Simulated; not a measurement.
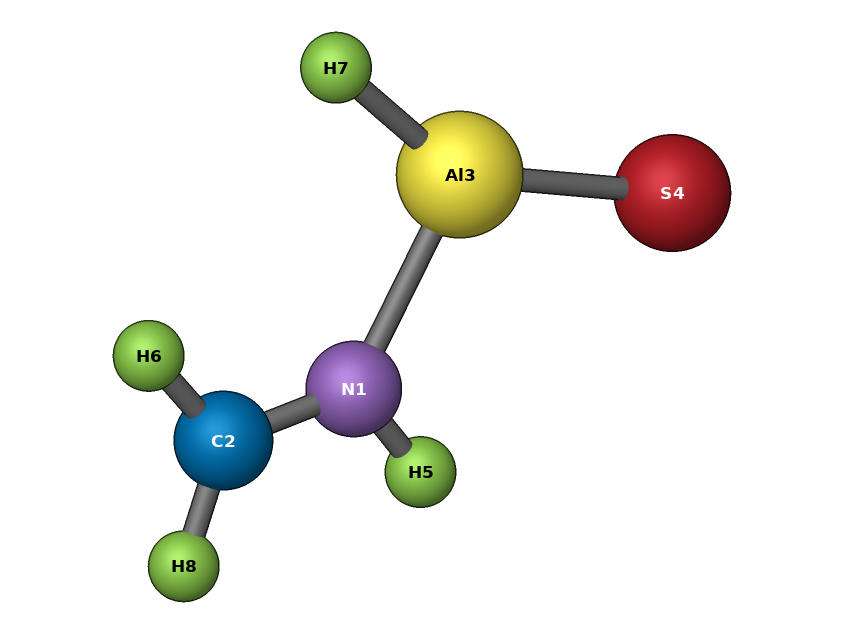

The questions are on Mulliken charges. The computed structure is the end point of a PBE-D4/def2-SVP optimisation. No frequency run is at hand to confirm it as a minimum. Method: RKS PBE-D4/def2-SVP.

List the Mulliken charges.

| atom | value (e) |
| --- | --- |
| N1 | −0.18 |
| C2 | 0.06 |
| Al3 | 0.32 |
| S4 | −0.41 |
| H5 | 0.17 |
| H6 | 0.10 |
| H7 | −0.14 |
| H8 | 0.09 |

Mulliken values depend strongly on the basis set and can even reverse the polarity of a bond.

Run time: the run behind this (8 atoms in its input) took 63 s (wall time) on 2 threads of Arm Neoverse V2. The host was shared, so the time is rough. The program was a development build.
